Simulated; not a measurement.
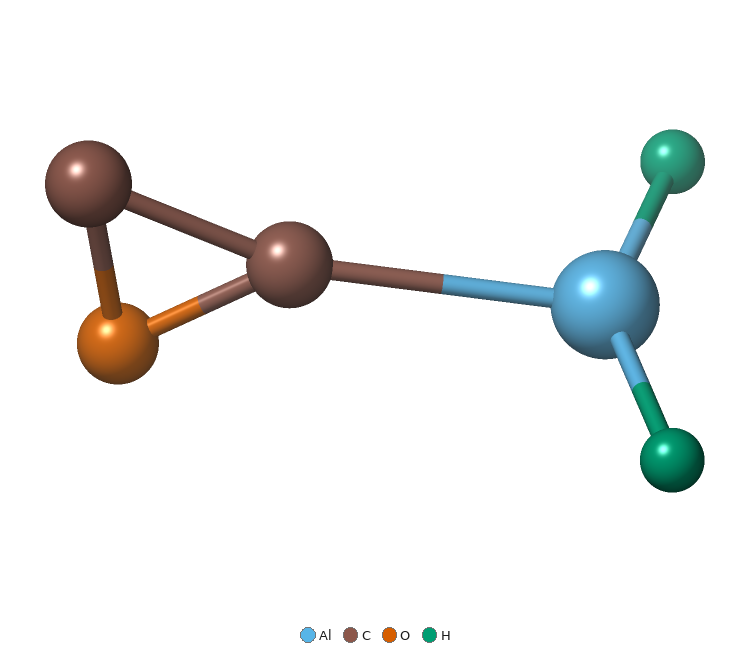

The species has charge +1 and is a spin singlet. The geometry was computed by an optimisation with PBE0-D4/def2-TZVP. No frequency run is at hand to confirm it as a minimum. Level of theory: RKS PBE0-D4/def2-TZVPP.

**What is the HOMO energy (Kohn–Sham orbital)?**

−14.71 eV.

**Estimate the HOMO–LUMO gap.**

4.56 eV.

Run time: the PBE0-D4/def2-TZVPP run behind this (6 atoms in its input) took 2.1 s of wall time on 2 threads of Arm Neoverse V1. The host was shared, and the program was a development build.
